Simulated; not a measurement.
# Geometry relaxation, with input and output: AlNH5F

AlNH5F, computed with RKS PBE-D4/6-31G*.

The input holds or restrains some coordinates. It belongs to a series of runs on one base structure; here: pulled along the bonds that form and break, towards end B. Figures and captions count atoms from 1; the log counts them from 0 in places.

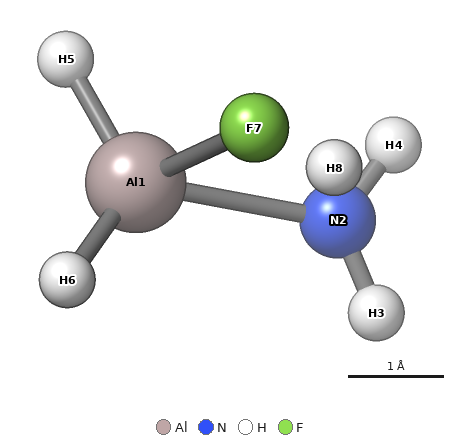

Fig. 1: The input geometry (ball-and-stick view, seen at a tilt; atoms are numbered from 1 in the order of the input). Sticks mark near contacts.

**Input file**
```yaml
crystal:
  periodic: [false, false, false]
  atoms:
    - { symbol: Al, position_ang: [0.0, 0.0, 0.0] }
    - { symbol: "N", position_ang: [0.0, 0.0, 2.27] }
    - { symbol: H, position_ang: [-0.877, -0.2713, 2.8] }
    - { symbol: H, position_ang: [0.877, 0.2713, 2.8] }
    - { symbol: H, position_ang: [1.351, 0.0, -0.78] }
    - { symbol: H, position_ang: [-1.351, 0.0, -0.78] }
    - { symbol: F, position_ang: [-0.2489, 1.872, 0.6275] }
    - { symbol: H, position_ang: [-0.1681, 1.2645, 1.7547] }
basis:
  gaussian: { orbitals: "6-31G*" }
hamiltonian:
  xc: pbe
  dispersion: d4
relax:
  f_tol: 0.15
  max_steps: 25
  restrain:
    - { distance: [0, 6], at: 1.69, k: 30.0 }
    - { distance: [7, 1], at: 1.06, k: 30.0 }
    - { distance: [0, 1], at: 3.12, k: 30.0 }
    - { distance: [7, 6], at: 2.12, k: 30.0 }
```

Launched with:
```bash
dft run input.yaml --threads 1 --pin off --max-ram 2048MiB --backend cpu --events-out ev --progress --plain --runs-dir out
```

**The program's output**
```
The last accepted step is kept in [file] (removed where the run ends without a failure and the disk answers)
Engine: dft, aarch64-unknown-linux-gnu
Functional definition: PBE
  parameter kappa = 0.804
  parameter beta = 0.06672455060314922
  exchange = pbe_x(kappa = kappa, mu = beta*pi^2/3)
  correlation = pbe_c(beta = beta)
744 factors; their error is unknown
mean field evaluation 1: about -10869.4723 eV, gradient 6.0e1 eV
mean field evaluation 2: about -10841.2509 eV, gradient 1.2e2 eV
mean field evaluation 4: about -10876.3403 eV, gradient 1.3e1 eV
mean field evaluation 8: about -10876.5878 eV, gradient 1.9e-1 eV
mean field evaluation 16: about -10876.5879 eV, gradient 7.8e-6 eV
mean field -10876.58790161 eV, -399.7072329682 hartree, gradient 7.8e-6 eV, S^2 0.000000; 0 other end points of the search recorded, 0 dependent functions left out
the calculation of the forces begins
reference -10876.58794617 eV, -399.7072346055 hartree; 17, 17 occupied and 42, 42 virtual orbitals, 744 factors
relax step   1: F+E_penalty+E_count = -10876.68486173 eV  Δ(F+E_penalty+E_count) = +0.000e0 eV  max|allowed force component| = 2.534e0 eV/Å  E_restraint = 24.19096553 eV  max|allowed force component, restraints' pulls added| = 2.586e1 eV/Å  Δτ_max = 0.0000 Å  (25 SCF iters, accepted)
  distance Al 0 - F 6 = 1.9900 Å
  distance H 7 - N 1 = 1.3758 Å
  distance Al 0 - N 1 = 2.2700 Å
  distance H 7 - F 6 = 1.2830 Å
these checks for a lower state are left out or cut short: starts, cluster_reference, orbital_swaps, neighbouring_geometries, increment
744 factors; their error is unknown
mean field -10876.80167976 eV, -399.7150891703 hartree, gradient 1.9e-5 eV, S^2 0.000000; 0 other end points of the search recorded, 0 dependent functions left out
[... from here on the field's lines of each further geometry are left out, up to the last ...]
relax step   2: F+E_penalty+E_count = -10876.89592814 eV  Δ(F+E_penalty+E_count) = -2.111e-1 eV  max|allowed force component| = 4.491e0 eV/Å  E_restraint = 9.68114702 eV  max|allowed force component, restraints' pulls added| = 1.715e1 eV/Å  Δτ_max = 0.1941 Å  (30 SCF iters, accepted)
relax step   3: F+E_penalty+E_count = -10877.29254209 eV  Δ(F+E_penalty+E_count) = -3.966e-1 eV  max|allowed force component| = 3.679e0 eV/Å  E_restraint = 2.10432476 eV  max|allowed force component, restraints' pulls added| = 6.479e0 eV/Å  Δτ_max = 0.1948 Å  (32 SCF iters, accepted)
relax step   4: F+E_penalty+E_count = -10877.54414941 eV  Δ(F+E_penalty+E_count) = -2.516e-1 eV  max|allowed force component| = 2.612e0 eV/Å  E_restraint = 0.13084742 eV  max|allowed force component, restraints' pulls added| = 1.624e0 eV/Å  Δτ_max = 0.1947 Å  (26 SCF iters, accepted)
relax step   5: F+E_penalty+E_count = -10877.71783859 eV  Δ(F+E_penalty+E_count) = -1.737e-1 eV  max|allowed force component| = 2.464e0 eV/Å  E_restraint = 0.06423877 eV  max|allowed force component, restraints' pulls added| = 9.366e-1 eV/Å  Δτ_max = 0.1999 Å  (26 SCF iters, accepted)
relax step   6: F+E_penalty+E_count = -10877.80100675 eV  Δ(F+E_penalty+E_count) = -8.317e-2 eV  max|allowed force component| = 1.185e0 eV/Å  E_restraint = 0.01610989 eV  max|allowed force component, restraints' pulls added| = 1.177e0 eV/Å  Δτ_max = 0.1919 Å  (27 SCF iters, accepted)
relax step   7: F+E_penalty+E_count = -10877.88123700 eV  Δ(F+E_penalty+E_count) = -8.023e-2 eV  max|allowed force component| = 7.385e-1 eV/Å  E_restraint = 0.01281451 eV  max|allowed force component, restraints' pulls added| = 2.090e-1 eV/Å  Δτ_max = 0.2000 Å  (25 SCF iters, accepted)
relax step   8: F+E_penalty+E_count = -10877.90191957 eV  Δ(F+E_penalty+E_count) = -2.068e-2 eV  max|allowed force component| = 8.896e-1 eV/Å  E_restraint = 0.01331652 eV  max|allowed force component, restraints' pulls added| = 7.063e-2 eV/Å  Δτ_max = 0.1461 Å  (26 SCF iters, accepted)
relax step   9: F+E_penalty+E_count = -10877.85767413 eV  Δ(F+E_penalty+E_count) = +4.425e-2 eV  max|allowed force component| = 9.436e-1 eV/Å  E_restraint = 0.02048543 eV  max|allowed force component, restraints' pulls added| = 9.436e-1 eV/Å  Δτ_max = 0.1953 Å  (25 SCF iters, rejected (line search))
relax step  10: F+E_penalty+E_count = -10877.89809873 eV  Δ(F+E_penalty+E_count) = +3.821e-3 eV  max|allowed force component| = 6.516e-1 eV/Å  E_restraint = 0.01225970 eV  max|allowed force component, restraints' pulls added| = 3.208e-1 eV/Å  Δτ_max = 0.0956 Å  (27 SCF iters, rejected (line search))
the calculation of the forces begins
reference -10877.81676774 eV, -399.7523929653 hartree; 17, 17 occupied and 42, 42 virtual orbitals, 744 factors
relax step  11: F+E_penalty+E_count = -10877.90254166 eV  Δ(F+E_penalty+E_count) = -6.221e-4 eV  max|allowed force component| = 7.201e-1 eV/Å  E_restraint = 0.01278155 eV  max|allowed force component, restraints' pulls added| = 1.035e-1 eV/Å  Δτ_max = 0.0465 Å  (27 SCF iters, accepted)
  distance Al 0 - F 6 = 1.6902 Å
  distance H 7 - N 1 = 1.0424 Å
  distance Al 0 - N 1 = 3.0973 Å
  distance H 7 - F 6 = 2.1253 Å
744 factors; their error is unknown
mean field evaluation 96: about -10877.8446 eV, gradient 3.7e-1 eV
```

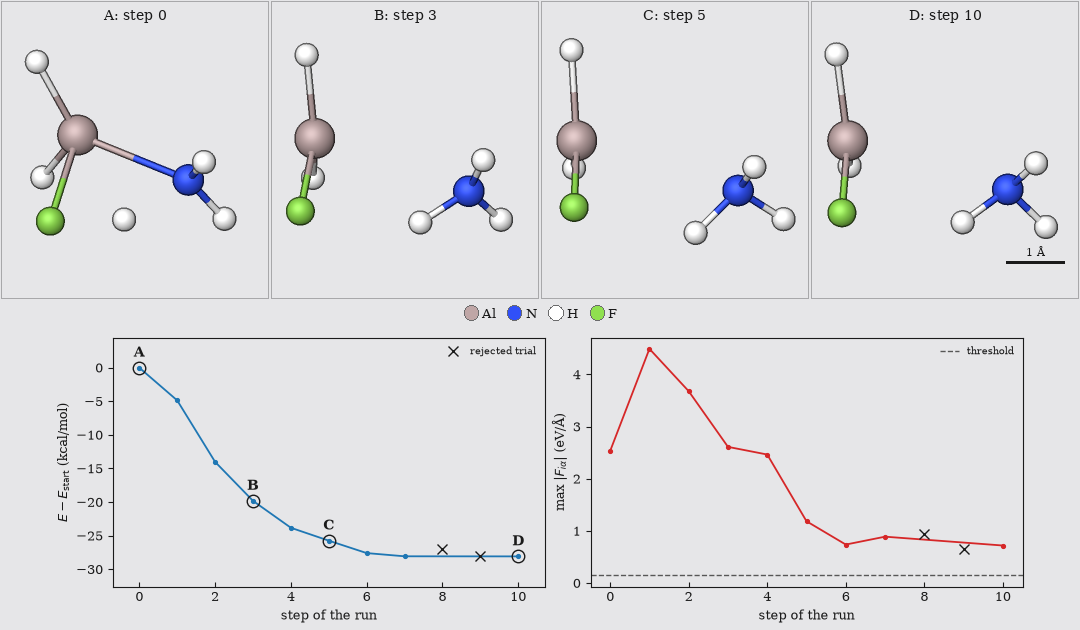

Fig. 2: Frames of the restrained relaxation (ball-and-stick view, seen at a tilt) above the curves, on which the letters mark them (the first geometry is step 0 here and step 1 in the log).

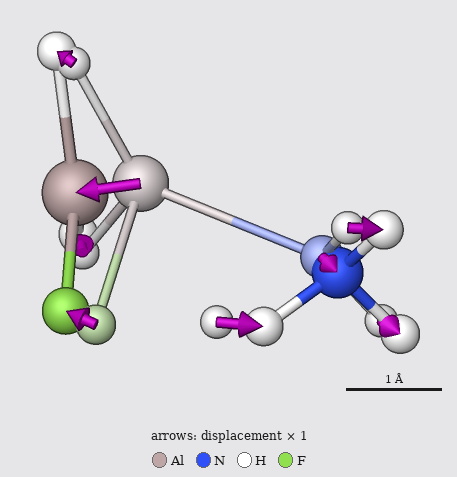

Fig. 3: Start (faint) and end (solid) with the displacements as pink arrows, at true length (ball-and-stick view, seen at a tilt). The two geometries are laid on each other by the best rigid fit. Al1 moves most after the best rigid fit: 0.70 Å. Largest moves by element: Al 0.70 Å, H 0.51 Å, F 0.37 Å, N 0.28 Å. Among the contacts that change: Al1–N2 2.270 → 3.097 Å, N2–H8 1.376 → 1.042 Å, Al1–F7 1.990 → 1.690 Å, Al1–H5 1.560 → 1.598 Å. New bonds form: N2–H8 (1.38 → 1.04 Å). Among the angles that change: H6–Al1–F7 92.8° → 116.6°, H3–N2–H4 120.0° → 107.6°, H5–Al1–F7 105.4° → 116.7°. Over 10 geometry steps the energy falls by 28.1 kcal/mol. Largest force component: 2.5 eV/Å at the start, 0.72 eV/Å at the end. The line search rejected the trial steps at points 8, 9 (counted from 0) and went back. (Atoms are counted from 1 in the order of the input.)

```
mean field -10877.81672165 eV, -399.7523912715 hartree, gradient 1.2e-5 eV, S^2 0.000000; 1 other end points of the search recorded, 0 dependent functions left out
the calculation of the forces begins
reference -10877.81676774 eV, -399.7523929653 hartree; 17, 17 occupied and 42, 42 virtual orbitals, 744 factors
Total energy: -10877.90258775 eV, -399.7555467925 hartree
Atom 0 at    -0.054544     0.425749    -0.552035 Å, force     0.011068    -0.079597     0.682363 eV/Å
Atom 1 at    -0.023223     0.099785     2.527954 Å, force    -0.058466     0.560855    -0.720120 eV/Å
Atom 2 at    -0.825931    -0.146301     3.117220 Å, force     0.041549     0.011509    -0.040644 eV/Å
Atom 3 at     0.818890     0.043365     3.111591 Å, force    -0.055430    -0.003784    -0.053648 eV/Å
Atom 4 at     1.415467    -0.013682    -0.997354 Å, force     0.002718    -0.001025    -0.008916 eV/Å
Atom 5 at    -1.418424    -0.263035    -1.020850 Å, force     0.002262    -0.001976     0.000360 eV/Å
Atom 6 at    -0.191691     1.896599     0.269225 Å, force    -0.010293     0.070437    -0.140386 eV/Å
Atom 7 at    -0.137544     1.094021     2.236448 Å, force     0.066592    -0.556418     0.280990 eV/Å
Dipole moment:     0.001785    -0.055953     0.424057 e Å
```

**Trajectory as extended XYZ (Å, eV, eV/Å), 11 frames, from step=1 to step=11**
```
8
Properties=species:S:1:pos:R:3:forces:R:3 step=1 energy=-10876.68486
Al    0.0000    0.0000    0.0000   -0.3156   2.5337   2.0041
N     0.0000    0.0000    2.2700   -0.1662   2.4835  -1.9412
H    -0.8770   -0.2713    2.8000    1.6310   0.3674  -0.1937
H     0.8770    0.2713    2.8000   -1.3066  -1.2384  -0.0623
H     1.3510    0.0000   -0.7800    0.6593  -0.4408   0.0521
H    -1.3510    0.0000   -0.7800   -0.6325  -0.7917  -0.0554
F    -0.2489    1.8720    0.6275    0.4498  -1.0654  -0.0585
H    -0.1681    1.2645    1.7547   -0.3192  -1.8484   0.2549
8
Properties=species:S:1:pos:R:3:forces:R:3 step=2 energy=-10876.89593
Al   -0.0100    0.0996   -0.1663   -0.2398   3.2571   2.4233
N    -0.0100    0.0598    2.4035   -0.3026   3.4630  -4.4913
H    -0.8753   -0.2715    2.8302    0.6184   0.1128   0.8698
H     0.8848    0.2614    2.8350   -0.0715  -0.9893   1.2231
H     1.3733   -0.0053   -0.7903    1.1157  -0.5725  -0.2714
H    -1.3763   -0.0112   -0.7939   -1.2841  -0.9788  -0.5051
F    -0.2425    1.8610    0.4793    0.5193  -1.5946  -0.3791
H    -0.1609    1.1427    1.8948   -0.3552  -2.6976   1.1305
8
Properties=species:S:1:pos:R:3:forces:R:3 step=3 energy=-10877.29254
Al   -0.0183    0.2130   -0.3109   -0.1005   2.6429   1.9267
N    -0.0168    0.1119    2.4995   -0.1775   1.6478  -3.6787
H    -0.8740   -0.2736    2.8576    0.2711  -0.2784   1.1608
H     0.8985    0.2440    2.8718    0.5207  -1.0617   1.5785
H     1.3993   -0.0184   -0.7988    1.1177  -0.6241  -0.3239
H    -1.4083   -0.0340   -0.8082   -1.3900  -1.0904  -0.5854
F    -0.2303    1.8502    0.3189    0.4374  -0.8963  -0.2048
H    -0.1672    1.0434    2.0622   -0.6790  -0.3400   0.1267
8
Properties=species:S:1:pos:R:3:forces:R:3 step=4 energy=-10877.54415
Al   -0.0253    0.3395   -0.4587   -0.1229   0.6045   1.0298
N    -0.0221    0.1299    2.5664    0.4721   1.4859  -2.6117
H    -0.8666   -0.3020    2.9170    0.5028  -0.2387   0.9242
H     0.9274    0.1914    2.9409   -0.6913  -0.8951   0.8277
H     1.4513   -0.0542   -0.8172    0.2723  -0.3197  -0.1873
H    -1.4733   -0.1033   -0.8388   -0.3229  -0.6379  -0.3040
F    -0.2015    1.8738    0.2213    0.2081   0.3378   0.0963
H    -0.2068    1.0616    2.1612   -0.3182  -0.3368   0.2250
8
Properties=species:S:1:pos:R:3:forces:R:3 step=5 energy=-10877.71784
Al   -0.0080    0.3916   -0.4821   -0.1882   0.2683   0.8829
N    -0.0600    0.1145    2.5634   -0.2328   1.2478  -2.4644
H    -0.8207   -0.2771    3.1099    0.6183  -0.1570   0.6433
H     0.9146    0.1907    2.8466   -0.3117  -0.5718   0.9086
H     1.4398   -0.0922   -0.8956    0.1814  -0.1225  -0.0601
H    -1.4249   -0.1435   -0.9172   -0.1847  -0.3072  -0.1747
F    -0.1375    1.9017    0.2683    0.1464   0.1211  -0.0496
H    -0.3203    1.0507    2.1990   -0.0286  -0.4787   0.3140
8
Properties=species:S:1:pos:R:3:forces:R:3 step=6 energy=-10877.80101
Al   -0.0374    0.4526   -0.5492    0.1921  -0.0784   0.8285
N    -0.0355    0.1044    2.5344   -0.4157   1.1854  -0.5875
H    -0.7455   -0.3257    3.1676    0.8489   0.3354  -0.2205
H     0.8778    0.2827    3.0109   -0.8979  -0.3889  -0.0849
H     1.3783   -0.1682   -1.0062   -0.0934   0.1886   0.0561
H    -1.4203   -0.1903   -1.0628    0.0198   0.2020   0.1055
F    -0.0384    1.9147    0.3315   -0.0981  -0.2885  -0.4812
H    -0.3960    1.0663    2.2661    0.4443  -1.1555   0.3840
8
Properties=species:S:1:pos:R:3:forces:R:3 step=7 energy=-10877.88124
Al   -0.0125    0.4254   -0.5416   -0.1518  -0.0619   0.5990
N    -0.1061    0.0913    2.5357    0.1320   0.6023  -0.7385
H    -0.7585   -0.1792    3.2818    0.0617   0.0677  -0.1538
H     0.8431    0.1013    2.9342   -0.2090  -0.0089   0.0046
H     1.4320   -0.0492   -1.0305    0.0371   0.0016   0.0527
H    -1.3972   -0.2212   -1.0087    0.0059  -0.0012  -0.0047
F    -0.1074    1.8974    0.2852    0.0342   0.0253  -0.1270
H    -0.3104    1.0707    2.2361    0.0899  -0.6248   0.3677
8
Properties=species:S:1:pos:R:3:forces:R:3 step=8 energy=-10877.90192
Al   -0.0479    0.4245   -0.5528   -0.0056  -0.0696   0.7098
N    -0.0388    0.1005    2.5277   -0.0597   0.5905  -0.8896
H    -0.8097   -0.1588    3.1466   -0.0609  -0.0329   0.0497
H     0.8276    0.0596    3.0689    0.0603  -0.0290   0.0596
H     1.4201   -0.0239   -0.9928    0.0103  -0.0106  -0.0163
H    -1.4180   -0.2507   -1.0199   -0.0028  -0.0103  -0.0153
F    -0.1730    1.8934    0.2731   -0.0104   0.0882  -0.1487
H    -0.1773    1.0918    2.2414    0.0688  -0.5262   0.2509
8
Properties=species:S:1:pos:R:3:forces:R:3 step=9 energy=-10877.85767 accepted=F
Al   -0.0868    0.4244   -0.5508    0.1602  -0.0401   0.6379
N     0.0446    0.0962    2.5285   -0.3028   0.2779   0.1325
H    -0.8735   -0.1318    2.9874    0.9436   0.2699  -0.3505
H     0.7982    0.0169    3.2571   -0.7685   0.1139  -0.7425
H     1.4011    0.0142   -0.9638   -0.0253  -0.0246  -0.0480
H    -1.4400   -0.2823   -1.0172   -0.0154  -0.0339   0.0106
F    -0.2497    1.9086    0.2402   -0.0372   0.0321  -0.0661
H    -0.0110    1.0903    2.2107    0.0453  -0.5953   0.4261
8
Properties=species:S:1:pos:R:3:forces:R:3 step=10 energy=-10877.89810 accepted=F
Al   -0.0636    0.4278   -0.5508    0.0574  -0.0848   0.6516
N    -0.0012    0.0961    2.5285   -0.0988   0.4952  -0.4939
H    -0.8381   -0.1468    3.0799    0.2242   0.0679  -0.1367
H     0.8117    0.0464    3.1622   -0.2277   0.0132  -0.2167
H     1.4079   -0.0102   -0.9938   -0.0057   0.0028  -0.0128
H    -1.4245   -0.2675   -1.0211    0.0028   0.0063   0.0177
F    -0.2023    1.9029    0.2636   -0.0244   0.0430  -0.1241
H    -0.1069    1.0877    2.2237    0.0722  -0.5435   0.3148
8
Properties=species:S:1:pos:R:3:forces:R:3 step=11 energy=-10877.90254
Al   -0.0545    0.4257   -0.5520    0.0111  -0.0796   0.6824
N    -0.0232    0.0998    2.5280   -0.0585   0.5609  -0.7201
H    -0.8259   -0.1463    3.1172    0.0415   0.0115  -0.0406
H     0.8189    0.0434    3.1116   -0.0554  -0.0038  -0.0536
H     1.4155   -0.0137   -0.9974    0.0027  -0.0010  -0.0089
H    -1.4184   -0.2630   -1.0209    0.0023  -0.0020   0.0004
F    -0.1917    1.8966    0.2692   -0.0103   0.0704  -0.1404
H    -0.1375    1.0940    2.2364    0.0666  -0.5564   0.2810
```

**Summary**

```json
{"quantity": "outcome", "value": "converged under the restraints of the input"}
{"quantity": "total energy", "value": "−10877.9026 eV"}
{"quantity": "mean-field energy", "value": "−10877.8168 eV"}
{"quantity": "largest force (length of the vector) at the end, held atoms and coordinates included", "value": "0.915 eV/Å"}
{"quantity": "hardware", "value": "1 thread of Arm Neoverse V2, 24 GiB of memory available, shared host"}
{"quantity": "wall time", "value": "17 s"}
{"quantity": "peak memory", "value": "0.12 GiB"}
```
